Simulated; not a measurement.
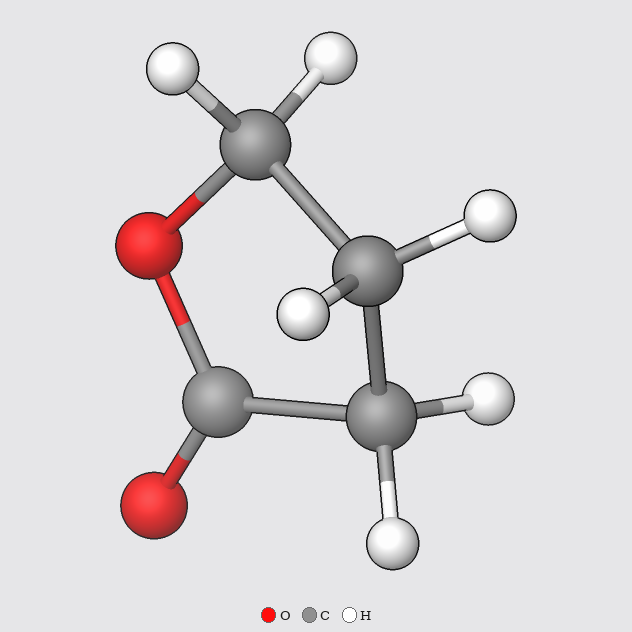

The picture shows the input geometry.

Input file:

```yaml
crystal:
  periodic: [false, false, false]
  atoms:
    - {symbol: O, position_ang: [-1.440203, -0.707680, 2.069613]}
    - {symbol: C, position_ang: [-0.866943, -0.389282, 1.074064]}
    - {symbol: C, position_ang: [0.613029, -0.479517, 0.768341]}
    - {symbol: C, position_ang: [0.783041, 0.434023, -0.433011]}
    - {symbol: C, position_ang: [-0.598075, 0.360480, -1.073685]}
    - {symbol: O, position_ang: [-1.509500, 0.126141, 0.000902]}
    - {symbol: H, position_ang: [0.835186, -1.524337, 0.528664]}
    - {symbol: H, position_ang: [1.195962, -0.211363, 1.647461]}
    - {symbol: H, position_ang: [0.992397, 1.455497, -0.107492]}
    - {symbol: H, position_ang: [1.573752, 0.127589, -1.117613]}
    - {symbol: H, position_ang: [-0.676362, -0.470470, -1.782323]}
    - {symbol: H, position_ang: [-0.902284, 1.278930, -1.574931]}
basis:
  gaussian: {orbitals: def2-SVP}
hamiltonian: {xc: {name: BLYP}}
md: {timestep: 1 fs, n_steps: 50, ensemble: nve, temperature: 1500, initial_velocities: maxwell_boltzmann, seed: 390}
```

Command:

```sh
dft run in.yaml --threads 4 --pin off --events-out ev --progress --plain --max-ram 10444MiB
```

Result (its end):

```
mean field -8330.24726274 eV, -306.1309404614 hartree, gradient 2.2e-5 eV, S^2 0.000000; 1 other end points of the search recorded, 0 dependent functions left out
the calculation of the forces begins
reference -8330.24754557 eV, -306.1309508549 hartree; 23, 23 occupied and 91, 91 virtual orbitals, 1266 factors
md step    50: t =    50.00 fs  T =   927.9 K  F+E_penalty+E_count = -8330.24726274 eV  E_kin = 1.199415 eV  conserved = -8329.04784797 eV  (31 SCF iters)
Total energy: -8330.24754557 eV, -306.1309508549 hartree
Atom 0 at    -1.483222    -0.544819     2.111216 Å, force     2.413230     0.149086    -2.450708 eV/Å
Atom 1 at    -0.824054    -0.393918     1.033692 Å, force    -2.951863    -0.977515     5.478671 eV/Å
Atom 2 at     0.636117    -0.494231     0.758383 Å, force     1.363166    -0.715902     2.258622 eV/Å
Atom 3 at     0.825827     0.382776    -0.449475 Å, force     1.036472    -0.067577    -2.232202 eV/Å
Atom 4 at    -0.650455     0.569459    -1.000688 Å, force    -0.271774     1.491857    -0.194451 eV/Å
Atom 5 at    -1.507855    -0.189888    -0.065431 Å, force    -0.349202     1.111300    -3.043629 eV/Å
Atom 6 at     0.767638    -1.583481     0.580766 Å, force     0.218081    -0.019121    -0.372394 eV/Å
Atom 7 at     1.281607    -0.334623     1.724210 Å, force    -0.952734     0.228272    -1.528212 eV/Å
Atom 8 at     1.260551     1.387445    -0.176815 Å, force    -0.172052    -0.622048    -0.270326 eV/Å
Atom 9 at     1.482882    -0.106338    -1.272262 Å, force    -0.588401     0.711922     1.116835 eV/Å
Atom 10 at    -0.908559     0.402805    -2.115467 Å, force     0.456979    -0.485061     1.453326 eV/Å
Atom 11 at    -0.880612     1.672228    -0.828055 Å, force    -0.201903    -0.805213    -0.215533 eV/Å
Dipole moment:     0.668462     0.208090    -0.664038 e Å
```

The calculation finished and met its thresholds.

Timing: a run of the calculation behind this (12 atoms in its input) took 95 s on 4 threads of Arm Neoverse N1. The host was shared, so the time is rough. The program was a development build.
